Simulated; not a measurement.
# Electrostatic potential of 1T-SnSe₂ under 1T-ZnBr₂

1T-SnSe₂ under 1T-ZnBr₂ between vacuum on both sides (PBE-D3(BJ), 18 × 18 k-points in the plane). The curve is the electrostatic potential energy of an electron, averaged over planes parallel to the surface; zero is the valence edge.

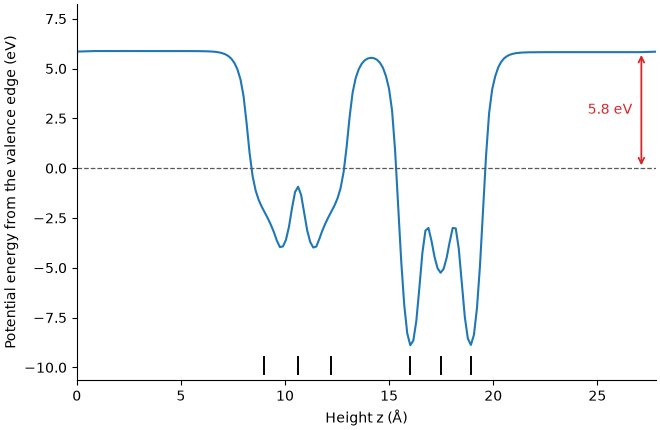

Away from the layers the potential is flat, and its height above the valence edge is the ionisation energy: 5.8 eV on the upper face and 5.9 eV on the lower one. The ticks at the foot mark the six atomic layers, 10.0 Å from the first to the last. Near the atoms the curve depends on how their cores are smoothed; only its flat parts count here. PBE puts the valence edge too high as a rule, so measured ionisation energies tend to be larger. Both sheets share one cell in the plane, so at least one of them is strained.

Unless a measurement is named, the values are calculated.

Cost of the run (SCF, bands and DOS, PBE-D3(BJ), ZnSnSe2Br2, 6 atoms, k-mesh 18×18×1, cutoff 420 eV): 58 s of wall time on 4 threads of AMD EPYC (Zen 3), shared host.
